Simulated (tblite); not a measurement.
# C₅H₁₁FGeO₂: geometry relaxation (part 1 of 2)

- system: C₅H₁₁FGeO₂
- method: GFN2-xTB geometry optimisation, gas phase (tblite 0.8.0)

It belongs to a series of runs on one base structure; here: O inserted into a C-C bond.

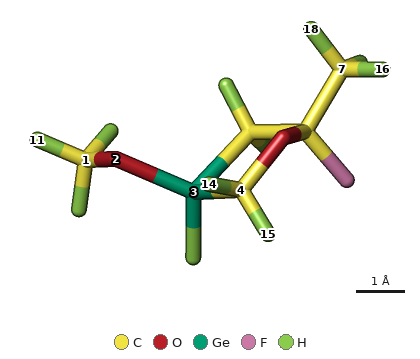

Fig. 1: The input geometry (stick view, seen at a tilt; atoms are numbered from 1 in the order of the input). Sticks mark near contacts.

Key numbers:

```tsv
quantity	value
outcome	converged
total energy	−846.7933 eV
hardware	1 CPU thread, shared host
wall time	1 s
peak memory	0.18 GiB
```

The input:
```
{"job": {"kind": "relax", "xc": "GFN2-xTB", "basis": "xTB"}, "charge": 0, "multiplicity": 1}
C     -3.214900     0.256800     0.079500
O     -2.299100    -0.584900     0.691400
Ge    -0.916900    -0.830100    -0.441100
C      0.447600    -1.919000     0.323900
O      1.480600    -1.087000     0.807000
C      1.631900     0.001900    -0.100700
C      2.593100     1.026800     0.514300
F      2.205600    -0.449000    -1.278800
C      0.283200     0.647700    -0.394100
H     -3.634000    -0.200800    -0.843800
H     -4.077300     0.416800     0.772400
H     -2.780900     1.252800    -0.133500
H     -1.354900    -1.272200    -1.856800
H      0.030300    -2.502800     1.178800
H      0.842000    -2.624200    -0.425700
H      3.580800     0.555100     0.705800
H      2.727700     1.891400    -0.163700
H      2.196300     1.383000     1.490600
H      0.284100     1.195100    -1.359100
H     -0.030500     1.334500     0.430300
```

The first line tells a small driver script what to run in tblite; the rest is the geometry in Å.

Command:
```bash
OMP_NUM_THREADS=1 python <driver script> task.json out
```

Output:
```
step      E/eV     max force
  0    -846.18373    2.357
  1    -846.41929    0.698
  2    -846.48224    0.650
  3    -846.52827    0.547
  4    -846.57968    0.556
  5    -846.62357    0.553
  6    -846.65469    0.367
  7    -846.67277    0.270
  8    -846.68439    0.200
  9    -846.69226    0.201
 10    -846.69796    0.169
 11    -846.70209    0.143
 12    -846.70597    0.149
 13    -846.71008    0.179
 14    -846.71400    0.191
 15    -846.71734    0.153
 16    -846.72023    0.129
 17    -846.72295    0.129
 18    -846.72570    0.126
 19    -846.72849    0.137
 20    -846.73145    0.121
 21    -846.73461    0.147
 22    -846.73771    0.111
 23    -846.74038    0.116
 24    -846.74250    0.093
 25    -846.74435    0.131
 26    -846.74628    0.125
 27    -846.74839    0.132
 28    -846.75052    0.107
 29    -846.75259    0.110
 30    -846.75470    0.115
 31    -846.75700    0.124
 32    -846.75923    0.127
 33    -846.76093    0.092
 34    -846.76204    0.078
 35    -846.76294    0.080
 36    -846.76382    0.087
 37    -846.76466    0.081
 38    -846.76545    0.069
 39    -846.76625    0.064
 40    -846.76716    0.075
 41    -846.76811    0.076
 42    -846.76896    0.070
 43    -846.76967    0.065
 44    -846.77034    0.064
 45    -846.77101    0.076
 46    -846.77163    0.064
 47    -846.77211    0.057
 48    -846.77248    0.044
 49    -846.77276    0.041
 50    -846.77297    0.031
 51    -846.77311    0.029
 52    -846.77323    0.031
 53    -846.77338    0.039
 54    -846.77358    0.043
 55    -846.77378    0.036
 56    -846.77401    0.034
 57    -846.77431    0.047
 58    -846.77473    0.059
 59    -846.77525    0.054
 60    -846.77582    0.054
 61    -846.77638    0.058
 62    -846.77688    0.070
 63    -846.77732    0.074
 64    -846.77768    0.055
 65    -846.77796    0.033
 66    -846.77822    0.036
 67    -846.77851    0.042
 68    -846.77886    0.054
 69    -846.77931    0.051
 70    -846.77983    0.053
 71    -846.78039    0.052
 72    -846.78093    0.051
 73    -846.78150    0.055
 74    -846.78215    0.064
 75    -846.78289    0.072
 76    -846.78363    0.072
 77    -846.78406    0.076
 78    -846.78479    0.065
 79    -846.78528    0.058
 80    -846.78572    0.050
 81    -846.78600    0.043
 82    -846.78625    0.031
 83    -846.78643    0.028
 84    -846.78658    0.027
 85    -846.78668    0.024
 86    -846.78675    0.021
 87    -846.78681    0.022
 88    -846.78690    0.023
 89    -846.78702    0.023
 90    -846.78712    0.025
 91    -846.78725    0.032
 92    -846.78742    0.042
 93    -846.78768    0.049
 94    -846.78796    0.039
 95    -846.78815    0.023
 96    -846.78824    0.020
 97    -846.78831    0.024
 98    -846.78840    0.027
 99    -846.78850    0.022
100    -846.78859    0.017
101    -846.78867    0.022
102    -846.78878    0.026
103    -846.78897    0.032
104    -846.78920    0.037
105    -846.78941    0.030
106    -846.78958    0.029
107    -846.78976    0.033
108    -846.79000    0.036
109    -846.79026    0.032
110    -846.79050    0.037
111    -846.79075    0.036
112    -846.79108    0.054
113    -846.79156    0.065
114    -846.79205    0.058
115    -846.79246    0.047
116    -846.79268    0.034
117    -846.79285    0.036
118    -846.79303    0.031
119    -846.79315    0.017
120    -846.79320    0.014
121    -846.79322    0.013
122    -846.79325    0.012
123    -846.79328    0.010
```

Trajectory as extended XYZ (Å, eV, eV/Å), 11 of the 124 frames kept, from step=0 to step=123:
```
20
Properties=species:S:1:pos:R:3:forces:R:3 step=0 energy=-846.18373
C    -3.2149    0.2568    0.0795   -1.6070   0.6750   0.1210
O    -2.2991   -0.5849    0.6914    0.6740  -0.3930  -0.4460
Ge   -0.9169   -0.8301   -0.4411   -1.0910  -0.7060  -0.5360
C     0.4476   -1.9190    0.3239    0.3400  -2.0220   1.1630
O     1.4806   -1.0870    0.8070   -0.2500   0.9400  -1.3610
C     1.6319    0.0019   -0.1007    0.3900   0.5420   1.4550
C     2.5931    1.0268    0.5143    0.4700   0.1540   0.5200
F     2.2056   -0.4490   -1.2788   -0.3620  -0.2160   0.0390
C     0.2832    0.6477   -0.3941   -0.0430   1.7610  -0.4980
H    -3.6340   -0.2008   -0.8438    0.2530   0.4320   0.3210
H    -4.0773    0.4168    0.7724    0.5650  -0.1490  -0.3030
H    -2.7809    1.2528   -0.1335   -0.2340  -0.3320  -0.1520
H    -1.3549   -1.2722   -1.8568   -0.1900   0.1360   0.3220
H     0.0303   -2.5028    1.1788    0.6350   0.1920  -0.3830
H     0.8420   -2.6242   -0.4257    0.0670  -0.0370   0.2750
H     3.5808    0.5551    0.7058   -0.6580   0.2690  -0.2060
H     2.7277    1.8914   -0.1637   -0.1180  -0.5870   0.3490
H     2.1963    1.3830    1.4906    0.2180  -0.2990  -0.7490
H     0.2841    1.1951   -1.3591    0.3720  -0.0520   0.6840
H    -0.0305    1.3345    0.4303    0.5670  -0.3090  -0.6140
20
Properties=species:S:1:pos:R:3:forces:R:3 step=12 energy=-846.70597
C    -3.2878    0.2808    0.0641   -0.0580   0.0010   0.0620
O    -2.3047   -0.6046    0.5577    0.0350  -0.0380  -0.0870
Ge   -0.9075   -0.8758   -0.5052    0.0870  -0.0480  -0.0130
C     0.4988   -1.9990    0.3624    0.0450   0.0120   0.0240
O     1.4590   -1.0405    0.7840   -0.0260  -0.0120   0.1070
C     1.6039    0.0415   -0.0598   -0.0170  -0.0610  -0.0600
C     2.6033    1.0126    0.5356    0.0350  -0.0240  -0.0050
F     2.1156   -0.4550   -1.2778    0.0080   0.0290   0.0330
C     0.2850    0.7139   -0.4182   -0.1170  -0.0190  -0.0580
H    -3.7396   -0.1046   -0.8529   -0.0270   0.0340  -0.0130
H    -4.0535    0.3710    0.8286   -0.1070  -0.0100   0.1030
H    -2.8694    1.2703   -0.1385   -0.0320   0.0280  -0.0260
H    -1.4643   -1.2649   -1.8732    0.0590   0.0010  -0.0100
H     0.1978   -2.5520    1.2521   -0.0660   0.1050  -0.0120
H     0.9478   -2.7067   -0.3423    0.0280   0.0630  -0.0370
H     3.5515    0.5152    0.6956    0.1160  -0.0630  -0.0100
H     2.7316    1.8477   -0.1438    0.0730   0.0530  -0.0300
H     2.2246    1.3668    1.4872   -0.0180   0.0070   0.0560
H     0.4090    1.2777   -1.3372    0.0020  -0.0180  -0.0460
H    -0.0063    1.3974    0.3785   -0.0200  -0.0410   0.0230
20
Properties=species:S:1:pos:R:3:forces:R:3 step=25 energy=-846.74435
C    -3.3542    0.2711    0.0888    0.0220  -0.0220   0.0070
O    -2.3256   -0.6301    0.4522   -0.0070  -0.0070  -0.0260
Ge   -0.8941   -0.8780   -0.5726    0.0470   0.0440  -0.0090
C     0.4927   -1.9601    0.3798    0.0160   0.0070   0.0110
O     1.4128   -0.9808    0.8319    0.0100   0.0120   0.0410
C     1.6061    0.0593   -0.0581    0.0240   0.0180   0.0440
C     2.6500    0.9992    0.5323   -0.0300  -0.0160  -0.0160
F     2.1316   -0.4967   -1.2410   -0.0520   0.0310   0.0080
C     0.2861    0.7219   -0.4572    0.1240   0.0170   0.0370
H    -3.8652   -0.0575   -0.8201    0.0040   0.0120   0.0330
H    -4.0686    0.2966    0.9126    0.0210  -0.0490  -0.0030
H    -2.9680    1.2822   -0.0744   -0.0100  -0.0360  -0.0010
H    -1.3548   -1.2978   -1.9677    0.0220   0.0090   0.0080
H     0.1550   -2.5005    1.2602   -0.0690   0.0240   0.0400
H     1.0018   -2.6590   -0.2897   -0.0410  -0.0290  -0.0610
H     3.5813    0.4541    0.6763   -0.0740   0.0040  -0.0290
H     2.8246    1.8407   -0.1340   -0.0430  -0.0560   0.0050
H     2.3003    1.3544    1.4981   -0.0090  -0.0080  -0.0590
H     0.4157    1.2927   -1.3713    0.0360   0.0090   0.0160
H    -0.0327    1.3802    0.3509    0.0070   0.0350  -0.0470
20
Properties=species:S:1:pos:R:3:forces:R:3 step=37 energy=-846.76466
C    -3.3844    0.2274    0.1150    0.0160  -0.0230   0.0060
O    -2.3194   -0.6672    0.3606    0.0130  -0.0060  -0.0010
Ge   -0.8658   -0.8302   -0.6330    0.0420   0.0310   0.0230
C     0.4455   -1.9203    0.3935   -0.0030  -0.0260   0.0110
O     1.3751   -0.9557    0.8662    0.0110  -0.0170  -0.0240
C     1.6020    0.0620   -0.0352    0.0200   0.0070  -0.0340
C     2.6697    0.9824    0.5228    0.0330   0.0190   0.0060
F     2.1056   -0.5297   -1.2163   -0.0210  -0.0020   0.0340
C     0.3172    0.7653   -0.4682    0.0070  -0.0050  -0.0110
H    -3.9406   -0.0563   -0.7814   -0.0130  -0.0030   0.0250
H    -4.0420    0.1735    0.9837   -0.0230   0.0060  -0.0380
H    -3.0313    1.2553   -0.0049   -0.0160  -0.0130   0.0110
H    -1.2176   -1.2901   -2.0410   -0.0440   0.0420  -0.0540
H     0.0478   -2.4290    1.2682   -0.0290   0.0070   0.0230
H     0.9582   -2.6479   -0.2435    0.0040  -0.0220   0.0260
H     3.5875    0.4190    0.6583    0.0360  -0.0310   0.0120
H     2.8477    1.8025   -0.1644    0.0050   0.0340  -0.0300
H     2.3449    1.3646    1.4841   -0.0300   0.0150   0.0210
H     0.5064    1.3191   -1.3828   -0.0250   0.0080   0.0090
H    -0.0118    1.4475    0.3151    0.0150  -0.0220  -0.0160
20
Properties=species:S:1:pos:R:3:forces:R:3 step=49 energy=-846.77276
C    -3.3936    0.1912    0.1250    0.0060   0.0010  -0.0060
O    -2.3052   -0.6817    0.3374    0.0120  -0.0020   0.0050
Ge   -0.8509   -0.8070   -0.6610   -0.0260  -0.0180  -0.0260
C     0.4255   -1.9081    0.4032   -0.0170   0.0070  -0.0010
O     1.3733   -0.9541    0.8631   -0.0050   0.0050   0.0100
C     1.6149    0.0590   -0.0420    0.0070   0.0070   0.0290
C     2.6867    0.9775    0.5149    0.0180   0.0100   0.0000
F     2.1105   -0.5485   -1.2145   -0.0020   0.0170  -0.0330
C     0.3380    0.7768   -0.4739    0.0140   0.0070  -0.0010
H    -3.9563   -0.0826   -0.7702    0.0050  -0.0140   0.0040
H    -4.0426    0.1043    0.9973   -0.0100  -0.0070  -0.0150
H    -3.0647    1.2287    0.0262   -0.0190   0.0070   0.0040
H    -1.2150   -1.1948   -2.0936   -0.0020  -0.0020   0.0250
H    -0.0258   -2.3589    1.2854    0.0070   0.0000   0.0150
H     0.9302   -2.6838   -0.1798   -0.0070   0.0070  -0.0070
H     3.6027    0.4138    0.6686   -0.0100  -0.0200   0.0140
H     2.8742    1.7880   -0.1830    0.0070   0.0040  -0.0100
H     2.3483    1.3776    1.4656    0.0100  -0.0090  -0.0050
H     0.5285    1.3368   -1.3834    0.0070   0.0090  -0.0220
H     0.0162    1.4578    0.3117    0.0040  -0.0090   0.0190
20
Properties=species:S:1:pos:R:3:forces:R:3 step=62 energy=-846.77688
C    -3.4204    0.1574    0.1231    0.0070   0.0040  -0.0090
O    -2.2855   -0.6472    0.3519   -0.0010  -0.0300   0.0120
Ge   -0.8506   -0.7753   -0.6694    0.0510   0.0260   0.0410
C     0.4071   -1.8792    0.4119    0.0070  -0.0160  -0.0100
O     1.3866   -0.9459    0.8480   -0.0210  -0.0020  -0.0070
C     1.6288    0.0690   -0.0524   -0.0140  -0.0010  -0.0230
C     2.7199    0.9619    0.5096    0.0000  -0.0130  -0.0230
F     2.1057   -0.5338   -1.2400    0.0050   0.0100   0.0390
C     0.3571    0.8006   -0.4742   -0.0190   0.0120   0.0030
H    -3.9423   -0.1399   -0.7886   -0.0170  -0.0010  -0.0020
H    -4.0833    0.0211    0.9785   -0.0090  -0.0030  -0.0180
H    -3.1486    1.2120    0.0441   -0.0390   0.0360  -0.0020
H    -1.2387   -1.1754   -2.0915    0.0100   0.0090   0.0220
H    -0.0501   -2.2966    1.3085   -0.0020  -0.0070  -0.0240
H     0.8864   -2.6808   -0.1569    0.0090  -0.0110   0.0040
H     3.6061    0.3605    0.6911    0.0160   0.0050   0.0180
H     2.9558    1.7523   -0.1962   -0.0080   0.0060  -0.0150
H     2.3777    1.3886    1.4476    0.0140  -0.0090  -0.0200
H     0.5506    1.3779   -1.3731   -0.0040  -0.0190   0.0040
H     0.0328    1.4649    0.3249    0.0150   0.0040   0.0100
```

Hardware: one thread of Arm Neoverse V1. The machine was shared with other jobs.
